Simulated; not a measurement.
## Dielectric response of MgF2 (110) films

Aim: the electronic and static ε of rutile MgF2 (110) from films of several thicknesses in a field.

Program: an electronic-structure code. Level of theory: plane-wave DFT, PBE, built-in PAW, in the first sound run; inputs show where later runs differ. Results are calculated unless marked as measured.

### 1. The starting structure

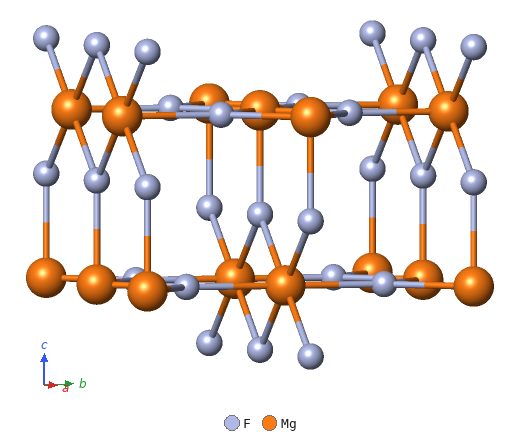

The starting structure, seen from the side, with the c axis up (fluorine light blue, magnesium orange). 2×1×1 cells are drawn. Some periodic images of atoms are drawn too.

The cell holds 12 atoms: 8 F and 4 Mg. Its edges and angles: a = 3.052 Å, b = 6.541 Å, c = 23.847 Å, α = 90.0°, β = 90.0°, γ = 90.0°. It derives from MgF2 (rutile MgF2). Vacuum lies along c.

### 2. Relaxation, 12 atoms, units 2

The structure is relaxed first, because levels and dipoles at a surface follow the positions of the outer atoms.

The input, input.yaml:

```yaml
crystal:
  lattice:
    - [3.052, 0.0, 0.0]
    - [0.0, 6.54073773, 0.0]
    - [0.0, 0.0, 23.847419527]
  atoms:
    - { symbol: F, position: [0.0, 0.5, 0.3773993236] }
    - { symbol: Mg, position: [0.0, 0.0, 0.4314313891] }
    - { symbol: Mg, position: [0.5, 0.5, 0.4314313891] }
    - { symbol: F, position: [0.5, 0.803, 0.4314313891] }
    - { symbol: F, position: [0.5, 0.197, 0.4314313891] }
    - { symbol: F, position: [0.0, 0.5, 0.4854634545] }
    - { symbol: F, position: [0.0, 0.0, 0.5145365455] }
    - { symbol: Mg, position: [0.0, 0.5, 0.5685686109] }
    - { symbol: Mg, position: [0.5, 0.0, 0.5685686109] }
    - { symbol: F, position: [0.5, 0.303, 0.5685686109] }
    - { symbol: F, position: [0.5, 0.697, 0.5685686109] }
    - { symbol: F, position: [0.0, 0.0, 0.6226006764] }
kpoints:
  mp_grid: { grid: [8, 4, 1] }
hamiltonian:
  xc: pbe
scf:
  occupations: { method: fixed }
  convergence: { dr2_threshold: 1.0e-09 }
efield:
  axis: 3
  dipole_correction: true
  ramp_position: 0.97
  ramp_width: 0.06
relax:
  f_tol: 0.003
  max_steps: 100
output:
  write_potential: true
  write_density: true
  volumetric_format: npy
```

The run is started by

```console
dft run input.yaml --threads 4 --pin off --max-ram 16384MiB --backend cpu --events-out ev --progress --plain --runs-dir out
```

Numbers of over 12 decimals in the logs are rounded to 6 here.

The log of the run:

```text
Engine: dft, aarch64-unknown-linux-gnu
Pseudopotentials: kind: paw
Pseudopotential: F, paw, valence charge 7, recommended cutoff 420 eV (normal), F.paw
Pseudopotential: Mg, paw, valence charge 10, recommended cutoff 420 eV (normal), Mg.paw
Functional definition: PBE
  parameter kappa = 0.804
  parameter beta = 0.066725
  exchange = pbe_x(kappa = kappa, mu = beta*pi^2/3)
  correlation = pbe_c(beta = beta)
Crystal: 12 atoms, lattice volume = 476.050 Å³
Basis set: ecut = 420 eV, 9229 PW (Γ), exchange–correlation on 48×90×320 points (8 copies of the dense FFT grid, shifted against one another)
Bands: 60, of which v1, the nominal top of the filled ones, is band 48 counted from 1 (47 counted from 0)
Symmetry: 4 space group operations
k-points: 15 of 32
Non-local potential: F, projectors of the file, l = 0: 2, l = 1: 2, l = 2: 1
Non-local potential: Mg, projectors of the file, l = 0: 3, l = 1: 2, l = 2: 1
PAW form: soft (Blöchl's): semilocal exchange-correlation on the pseudo side does not see the compensation charge
PAW one-centre angular grid: F, 110 points (default); XC on 64 Gauss nodes
PAW one-centre angular grid: Mg, 110 points (default); XC on 64 Gauss nodes
Initial density: superposition of atomic densities (neutral atoms: chi_scale 0, normalization atom), corrected by the library's trained network
Initial wavefunctions: pseudopotential atomic-orbital guess
Functional: x = pbe(κ = 0.804, μ = 0.219515), c = pbe(β = 0.066725)
SCF iter   1: F=—  HF=-14180.184522 eV  |F-HF|=—  |Δ(HF+E_count)|=         —  Δρ=1.72e-3  dr2=2.97e-2  ethr=1.77e-3  p=0.000 e·Å  D=6.02e-14 V/Å  ΔV_dip=-0.00 eV  dr2_dipole=7.74e-10  V_vac-E_F(+/−)=7.93/7.93 eV  ⟨swp⟩=5.9  Hψ=3141  notcnv=0  defer=150
efield: sawtooth ramp at fractional position 0.9700 (set: `efield.ramp_position`, or a place that a band, a saddle search or an elastic batch's reference lends), width 0.0600; the density the first Hamiltonian is built on has a dipole p = 0.000 e·Å; the dipole correction subtracts the counter field D = 6.02e-14 V/Å, which shifts the + side's vacuum level by -0.00 eV against the − side's; the planar-averaged density in the ramp window peaks in size at 3.3e-6 e/Å³
preconditioner: auto → Resta (q_TF=auto, 2.089 Å⁻¹)  ε∞=1.6  [insulator: Δε(μ)=4.763 eV  Ē_g=16.930 eV  n_scr=64 (ndim 8)  ℏωp=13.6 eV  f_vac=0.701  ε∞_Penn≈1.6  vacuum switching on, ρ_ref=2.1e-2 e/Å³]
SCF iter   2: F=—  HF=-14180.186287 eV  |F-HF|=—  |Δ(HF+E_count)|=   1.77e-3  Δρ=1.34e-3  dr2=6.23e-3  ethr=3.09e-5  p=-0.000 e·Å  D=-6.94e-6 V/Å  ΔV_dip=0.00 eV  dr2_dipole=4.47e-10  V_vac-E_F(+/−)=8.15/8.15 eV  ⟨swp⟩=3.5  Hψ=1738  notcnv=0  defer=150
density mixer auto → msr1: gapped (density of states about μ 0.00 of a free-electron gas's, 64 screened modes)
SCF iter   3: F=—  HF=-14180.186085 eV  |F-HF|=—  |Δ(HF+E_count)|=   2.02e-4  Δρ=3.52e-4  dr2=1.14e-3  ethr=6.49e-6  p=-0.000 e·Å  D=-1.31e-6 V/Å  ΔV_dip=0.00 eV  dr2_dipole=5.13e-12  V_vac-E_F(+/−)=8.15/8.15 eV  ⟨swp⟩=3.0  Hψ=1321  notcnv=0  defer=150
SCF iter   4: F=—  HF=-14180.186174 eV  |F-HF|=—  |Δ(HF+E_count)|=   8.94e-5  Δρ=1.17e-4  dr2=4.15e-5  ethr=1.18e-6  p=0.000 e·Å  D=9.82e-7 V/Å  ΔV_dip=-0.00 eV  dr2_dipole=1.98e-12  V_vac-E_F(+/−)=8.20/8.20 eV  ⟨swp⟩=3.0  Hψ=1242  notcnv=0  defer=150
SCF iter   5: F=—  HF=-14180.186196 eV  |F-HF|=—  |Δ(HF+E_count)|=   2.24e-5  Δρ=5.43e-5  dr2=7.88e-6  ethr=4.32e-8  p=-0.000 e·Å  D=-2.57e-7 V/Å  ΔV_dip=0.00 eV  dr2_dipole=1.23e-13  V_vac-E_F(+/−)=8.21/8.21 eV  ⟨swp⟩=2.1  Hψ=1332  notcnv=0  defer=150
SCF iter   6: F=—  HF=-14180.186198 eV  |F-HF|=—  |Δ(HF+E_count)|=   1.13e-6  Δρ=2.33e-5  dr2=1.48e-6  ethr=8.21e-9  p=-0.000 e·Å  D=-3.38e-7 V/Å  ΔV_dip=0.00 eV  dr2_dipole=1.68e-12  V_vac-E_F(+/−)=8.21/8.21 eV  ⟨swp⟩=2.0  Hψ=1380  notcnv=0  defer=150
SCF iter   7: F=—  HF=-14180.186197 eV  |F-HF|=—  |Δ(HF+E_count)|=   2.22e-7  Δρ=4.63e-6  dr2=6.62e-8  ethr=1.54e-9  p=-0.000 e·Å  D=-7.92e-8 V/Å  ΔV_dip=0.00 eV  dr2_dipole=2.86e-15  V_vac-E_F(+/−)=8.21/8.21 eV  ⟨swp⟩=2.0  Hψ=1193  notcnv=0  defer=150
SCF iter   8: F=—  HF=-14180.186197 eV  |F-HF|=—  |Δ(HF+E_count)|=   3.47e-8  Δρ=2.06e-6  dr2=1.21e-8  ethr=6.90e-11  p=-0.000 e·Å  D=-1.96e-7 V/Å  ΔV_dip=0.00 eV  dr2_dipole=2.00e-13  V_vac-E_F(+/−)=8.21/8.21 eV  ⟨swp⟩=2.0  Hψ=1235  notcnv=0  defer=150
SCF iter   9: F=-14180.186197 eV  HF=-14180.186197 eV  |F-HF|=1.60e-10  |Δ(HF+E_count)|=  1.42e-10  Δρ=3.57e-7  dr2=4.19e-10  ethr=1.04e-12  p=-0.000 e·Å  D=-9.96e-8 V/Å  ΔV_dip=0.00 eV  dr2_dipole=4.90e-14  V_vac-E_F(+/−)=8.21/8.21 eV  ⟨swp⟩=6.9  Hψ=5491  notcnv=0
SCF 1 converged in 9 iterations: F = -14180.186197 eV  dr2 = 4.19e-10
  greatest PAW one-centre occupation: 1.000 electrons in one spin orbital (limit 2), on the Mg atom at site 8 (counted from 0), in its partial waves of l = 0
relax step   1: F+E_penalty+E_count = -14180.18619736 eV  Δ(F+E_penalty+E_count) = +0.000e0 eV  max|allowed force component| = 1.483e0 eV/Å  Δτ_max = 0.0000 Å  (9 SCF iters, accepted)
Initial density: handed on by an earlier stage of this run
Initial wavefunctions: those handed on with the density
iter 1 solved again at ethr=1.46e-4 eV; its pass at ethr=3.10e-3 eV (dr2=1.40e-1 eV) is discarded
SCF iter   1: F=—  HF=-14180.563128 eV  |F-HF|=—  |Δ(HF+E_count)|=         —  Δρ=4.63e-3  dr2=1.43e-1  ethr=1.46e-4  p=-0.000 e·Å  D=-9.96e-8 V/Å  ΔV_dip=0.00 eV  dr2_dipole=3.46e-12  V_vac-E_F(+/−)=8.29/8.29 eV  ⟨swp⟩=1.2  Hψ=2945  notcnv=0  defer=150
efield: sawtooth ramp at fractional position 0.9700 (set: `efield.ramp_position`, or a place that a band, a saddle search or an elastic batch's reference lends), width 0.0600; the density the first Hamiltonian is built on has a dipole p = -0.000 e·Å; the dipole correction subtracts the counter field D = -9.96e-8 V/Å, which shifts the + side's vacuum level by +0.00 eV against the − side's; the planar-averaged density in the ramp window peaks in size at 5.3e-7 e/Å³
preconditioner: auto → Resta (q_TF=auto, 2.089 Å⁻¹)  ε∞=1.6  [insulator: Δε(μ)=5.319 eV  Ē_g=16.933 eV  n_scr=64 (ndim 8)  ℏωp=13.6 eV  f_vac=0.699  ε∞_Penn≈1.6  vacuum switching on, ρ_ref=2.1e-2 e/Å³]
SCF iter   2: F=—  HF=-14180.528157 eV  |F-HF|=—  |Δ(HF+E_count)|=   3.50e-2  Δρ=1.96e-3  dr2=2.11e-2  ethr=1.46e-4  p=0.000 e·Å  D=5.01e-7 V/Å  ΔV_dip=-0.00 eV  dr2_dipole=1.60e-11  V_vac-E_F(+/−)=8.45/8.45 eV  ⟨swp⟩=3.0  Hψ=1217  notcnv=0  defer=150  κ⁻¹=1.0e0(r=1)
density mixer auto → broyden: gapped, where msr1 would fit the directions that read negative (density of states about μ 0.00 of a free-electron gas's, 64 screened modes)
[...]
SCF 3 converged in 9 iterations: F = -14180.851733 eV  dr2 = 4.86e-10
relax step   3: F+E_penalty+E_count = -14180.85173281 eV  Δ(F+E_penalty+E_count) = -3.253e-1 eV  max|allowed force component| = 2.294e-1 eV/Å  Δτ_max = 0.1945 Å  (9 SCF iters, accepted)
[...]
relax step   4: F+E_penalty+E_count = -14180.87380232 eV  Δ(F+E_penalty+E_count) = -2.207e-2 eV  max|allowed force component| = 3.046e-2 eV/Å  Δτ_max = 0.0763 Å  (9 SCF iters, accepted)
[...]
relax step   5: F+E_penalty+E_count = -14180.87437724 eV  Δ(F+E_penalty+E_count) = -5.749e-4 eV  max|allowed force component| = 2.297e-2 eV/Å  Δτ_max = 0.0102 Å  (7 SCF iters, accepted)
[...]
relax step   6: F+E_penalty+E_count = -14180.87441955 eV  Δ(F+E_penalty+E_count) = -4.231e-5 eV  max|allowed force component| = 8.011e-3 eV/Å  Δτ_max = 0.0017 Å  (6 SCF iters, accepted)
SCF iter   1: F=—  HF=-14180.874439 eV  |F-HF|=—  |Δ(HF+E_count)|=         —  Δρ=2.88e-5  dr2=8.12e-6  ethr=9.71e-8  p=0.000 e·Å  D=3.53e-8 V/Å  ΔV_dip=-0.00 eV  dr2_dipole=9.87e-14  V_vac-E_F(+/−)=9.18/9.18 eV  ⟨swp⟩=2.0  Hψ=1560  notcnv=0  defer=150
efield: sawtooth ramp at fractional position 0.9700 (set: `efield.ramp_position`, or a place that a band, a saddle search or an elastic batch's reference lends), width 0.0600; the density the first Hamiltonian is built on has a dipole p = 0.000 e·Å; the dipole correction subtracts the counter field D = 3.53e-8 V/Å, which shifts the + side's vacuum level by -0.00 eV against the − side's; the planar-averaged density in the ramp window peaks in size at 7.9e-8 e/Å³
preconditioner: auto → Resta (q_TF=auto, 2.089 Å⁻¹)  ε∞=1.6  [insulator: Δε(μ)=6.070 eV  Ē_g=17.136 eV  n_scr=64 (ndim 8)  ℏωp=13.6 eV  f_vac=0.693  ε∞_Penn≈1.6  vacuum switching on, ρ_ref=2.1e-2 e/Å³]
SCF iter   2: F=—  HF=-14180.874427 eV  |F-HF|=—  |Δ(HF+E_count)|=   1.25e-5  Δρ=1.52e-5  dr2=1.36e-6  ethr=8.46e-9  p=-0.000 e·Å  D=-4.83e-8 V/Å  ΔV_dip=0.00 eV  dr2_dipole=5.41e-15  V_vac-E_F(+/−)=9.18/9.18 eV  ⟨swp⟩=2.0  Hψ=1293  notcnv=0  defer=103  κ⁻¹=1.0e0(r=1)
density mixer auto → broyden: gapped, where msr1 would fit the directions that read negative (density of states about μ 0.00 of a free-electron gas's, 64 screened modes)
SCF iter   3: F=—  HF=-14180.874427 eV  |F-HF|=—  |Δ(HF+E_count)|=   2.62e-7  Δρ=5.89e-6  dr2=1.08e-7  ethr=1.42e-9  p=-0.000 e·Å  D=-7.53e-8 V/Å  ΔV_dip=0.00 eV  dr2_dipole=1.48e-16  V_vac-E_F(+/−)=9.18/9.18 eV  ⟨swp⟩=2.0  Hψ=1195  notcnv=0  defer=103  κ⁻¹=1.3e-1(r=2)
SCF iter   4: F=—  HF=-14180.874427 eV  |F-HF|=—  |Δ(HF+E_count)|=   7.14e-9  Δρ=2.75e-6  dr2=1.95e-8  ethr=1.12e-10  p=-0.000 e·Å  D=-7.95e-8 V/Å  ΔV_dip=0.00 eV  dr2_dipole=8.80e-16  V_vac-E_F(+/−)=9.18/9.18 eV  ⟨swp⟩=2.0  Hψ=1239  notcnv=0  defer=103  κ⁻¹=6.1e-3(r=3)
SCF iter   5: F=-14180.874427 eV  HF=-14180.874427 eV  |F-HF|=4.37e-11  |Δ(HF+E_count)|=   6.57e-9  Δρ=4.68e-7  dr2=3.59e-10  ethr=1.04e-12  p=-0.000 e·Å  D=-6.54e-8 V/Å  ΔV_dip=0.00 eV  dr2_dipole=2.67e-14  V_vac-E_F(+/−)=9.18/9.18 eV  ⟨swp⟩=6.2  Hψ=5474  notcnv=0
SCF 7 converged in 5 iterations: F = -14180.874427 eV  dr2 = 3.59e-10
relax step   7: F+E_penalty+E_count = -14180.87442668 eV  Δ(F+E_penalty+E_count) = -7.126e-6 eV  max|allowed force component| = 4.281e-4 eV/Å  Δτ_max = 0.0008 Å  (5 SCF iters, accepted)
NSCF: frozen V_eff on 15 k-points
the band table was solved once a step of the walk had ended and its energy, with any forces and stress, was formed, with the checks that follow a solve (5587 applications of the Hamiltonian). They found nothing against the state; the energy, forces and stress were not computed again (output.eigenvalues in the input reference)
WARN: The output density's exchange-correlation potential varies sharply where the density is thin. Do not read a vacuum level from v_tot or v_xc, or from such a field of the output density. On a cell that repeats whose density bears no net charge and no dipole along the vacuum's axis use v_es (v_loc + v_h of the components); under efield.dipole_correction with no amplitude use v_es + v_field, which holds any externa [...]
SCF converged after 5 iterations
Stability not checked: this state was not tested for a lower state beside it, because the mixer in use, unlike msr1, does not test its closes by its own steps (another_mixer; see scf.mixing.algorithm and scf.lower_state_search)
Free energy (F): -14180.874427 eV
Harris-Foulkes:  -14180.874427 eV  (|F-HF|=4.37e-11)
Internal energy: -14180.874427 eV  (E = F + TS)
E sigma→0 (E₀):  -14180.874427 eV
Fermi energy:    -5.766713 eV
Dipole field:    D = 0.000000 V/Å  (p = 0.000000 e·Å, saw-weighted, corrected)
Work function:   Φ+ = 9.1845 eV   Φ− = 9.1845 eV
Levels:          The Fermi level and band energies are counted from a zero that moves with the ramp; work functions are not
--- Per-component energies (eV) ---
  E_band       = -2463.386822
  E_kinetic    = 1969.092942
  E_local      = -97592.499398  (includes V_loc(G=0)·N_el)
  E_nonlocal   = 967.139953
  E_hartree    = 46904.465253
  E_xc         = -759.941196
  E_vxc        = -974.866956  (∫ρ·V_xc dr)
  E_paw        = -2775.113005  (= ΣΔE_a)
  E_vpaw       = -641.200076  (= ΣTr[D̂ρ^β])
  E_aug_tail   = 0.016588  (compensation charges beyond the density's cutoff)
  E_efield     = 0.000000  (sawtooth field / dipole correction)
  E_vefield    = 0.000000  (∫n·V_field dr)
  E_ewald      = 37105.964438
  E_smearing   = -0.000000  (= −TS)
  E_closure    = -0.000000  (closes the sum)
  Σ components = -14180.874427   (vs F -14180.874427, Δ=0.00e0)
--- Forces (eV/Å), atoms counted from 1 ---
  atom   1  F     -0.00000000    -0.00000000     0.00005706
  atom   2  Mg     0.00000000     0.00000000    -0.00009933
  atom   3  Mg     0.00000000     0.00000000    -0.00005073
  atom   4  F     -0.00000000     0.00024967    -0.00007335
  atom   5  F      0.00000000    -0.00024967    -0.00007335
  atom   6  F      0.00000000    -0.00000000    -0.00042809
  atom   7  F     -0.00000000     0.00000000     0.00042687
  atom   8  Mg    -0.00000000    -0.00000000     0.00010056
  atom   9  Mg    -0.00000000    -0.00000000     0.00005138
  atom  10  F     -0.00000000     0.00024963     0.00007297
  atom  11  F      0.00000000    -0.00024963     0.00007297
  atom  12  F      0.00000000     0.00000000    -0.00005683
  max |Σ_I F_I| component: 1.39e-7 eV/Å
--- Band table (eV; the first three rows and the last of 15) ---
  k-point 0: bands = [... 44 lower, -6.1735, -6.0944, -5.8472, -5.8184, 0.3012, 1.2619, 2.7827, 3.5008, ... 8 higher]
  k-point 1: bands = [... 44 lower, -6.1562, -6.0950, -5.8761, -5.8535, 0.6318, 1.4507, 2.9122, 3.0571, ... 8 higher]
  k-point 2: bands = [... 44 lower, -6.1157, -6.1157, -5.8973, -5.8973, 1.3850, 1.3850, 2.5846, 2.5846, ... 8 higher]
  k-point 14: bands = [... 44 lower, -5.9698, -5.9698, -5.7858, -5.7858, 4.4710, 4.4710, 5.4821, 5.4821, ... 8 higher]
--- Relaxed structure (7 steps of the walk, 7 accepted, 0 SCFs on fresh bases) ---
  F+E_penalty+E_count = -14180.87442668 eV   max|allowed force component| = 4.281e-4 eV/Å
  atoms:
    - { symbol: F, position: [3.590211283344357e-18, 0.5, 0.369122] }
    - { symbol: Mg, position: [-3.920648701920927e-18, 0, 0.440470] }
    - { symbol: Mg, position: [0.500000, 0.5, 0.416436] }
    - { symbol: F, position: [0.500000, 0.810897, 0.426769] }
    - { symbol: F, position: [0.500000, 0.189103, 0.426769] }
    - { symbol: F, position: [2.9300404070885897e-18, 0.5, 0.478708] }
    - { symbol: F, position: [-2.9300403026942893e-18, 0, 0.521292] }
    - { symbol: Mg, position: [3.920648621819697e-18, 0.5, 0.559530] }
    - { symbol: Mg, position: [0.500000, 0, 0.583564] }
    - { symbol: F, position: [0.500000, 0.310897, 0.573231] }
    - { symbol: F, position: [0.500000, 0.689103, 0.573231] }
    - { symbol: F, position: [-3.590211235581378e-18, 0, 0.630878] }
```

Run time: 53 s. Hardware: 4 threads of Arm Neoverse V1, shared host; peak memory 0.99 GiB.

Step by step:

```csv
step,energy less that of the first step (eV),largest force component (eV/Å)
1,0.0000,1.4830
2,-0.3403,1.4018
3,-0.6655,0.2294
4,-0.6876,0.0305
5,-0.6882,0.0230
6,-0.6882,0.0080
7,-0.6882,0.0004
```

The run keeps the 4 symmetry operations that it works with, so distortions that break them were not tested.

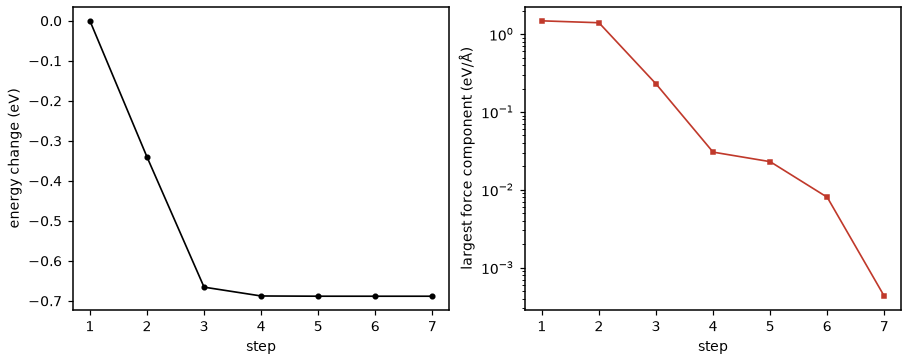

Energy and largest force along the relaxation.

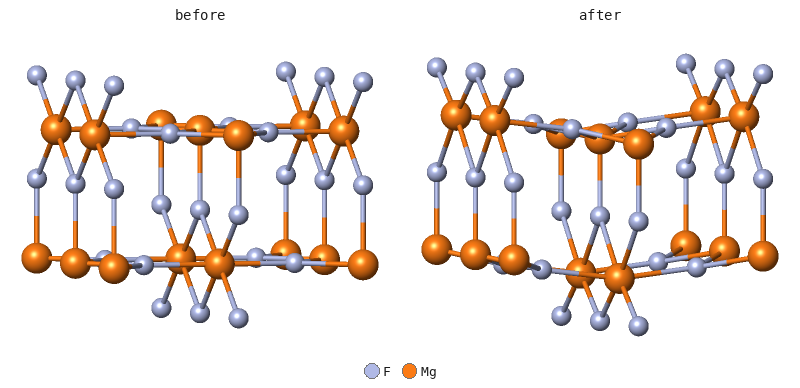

The structure before and after the relaxation, drawn at the same scale.

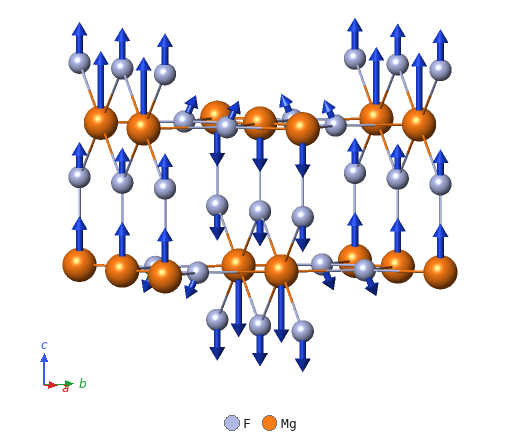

Displacements in the relaxation, exaggerated; the longest in the cell stands for 0.36 Å. 2×1×1 cells are drawn. Some periodic images of atoms are drawn too.

The atoms that moved most (Å):

```csv
atom,dx,dy,dz,length
Mg9,0.000,0.000,0.358,0.358
Mg3,0.000,0.000,-0.358,0.358
Mg2,0.000,0.000,0.216,0.216
Mg8,0.000,0.000,-0.216,0.216
F1,0.000,0.000,-0.197,0.197
F12,0.000,0.000,0.197,0.197
F6,0.000,0.000,-0.161,0.161
F7,0.000,0.000,0.161,0.161
```

This step gave:

| Property | Result |
| --- | --- |
| gap on the k-mesh | 6.068 eV |
| dipole along the normal | 2.03e-7 e·Å |
| ionisation energy, upper face | 9.185 eV |
| electron affinity, upper face | 3.117 eV |

Running mean over 3.27 Å of the planar mean; the ramp of the sawtooth is left out. The electron's electrostatic potential energy less the highest filled level by z:

```csv
z (Å),electron's electrostatic potential energy less the highest filled level (eV)
3,9.18
4,9.18
5,9.18
6,9.17
7,8.75
8,6.91
9,2.06
10,-0.241
11,-0.458
12,-0.00352
13,-0.416
14,-0.0575
15,2.74
16,7.32
17,8.92
18,9.18
19,9.18
20,9.18
```

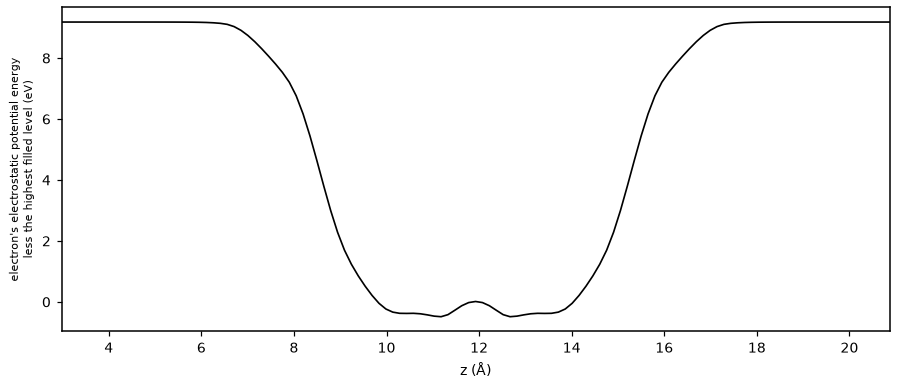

Electron's electrostatic potential energy less the highest filled level, plotted against z.

The relaxation took 7 steps and lowered the energy by 0.69 eV; the largest force on the free atoms ends at 4.3e-4 eV/Å.

The gap is 6.07 eV, with the valence edge 9.18 eV and the conduction edge 3.12 eV under the upper vacuum level.

(Continued in part 2 of 6.)

[Logs are printed without paths, hosts, clocks, repeated set-up lines and the standing remarks that a program may print on its own settings, such as how far it seeks lower states.]

[Hosts, paths, dates, database ids (printed as entryN), source tags and the programs' standing remarks are cut or masked in the printed files.]

[Maps of the electrostatic potential energy from the program leave out the sawtooth potential of an applied field or a dipole correction, so their vacuum need not be flat; planar profiles and work functions include it.]
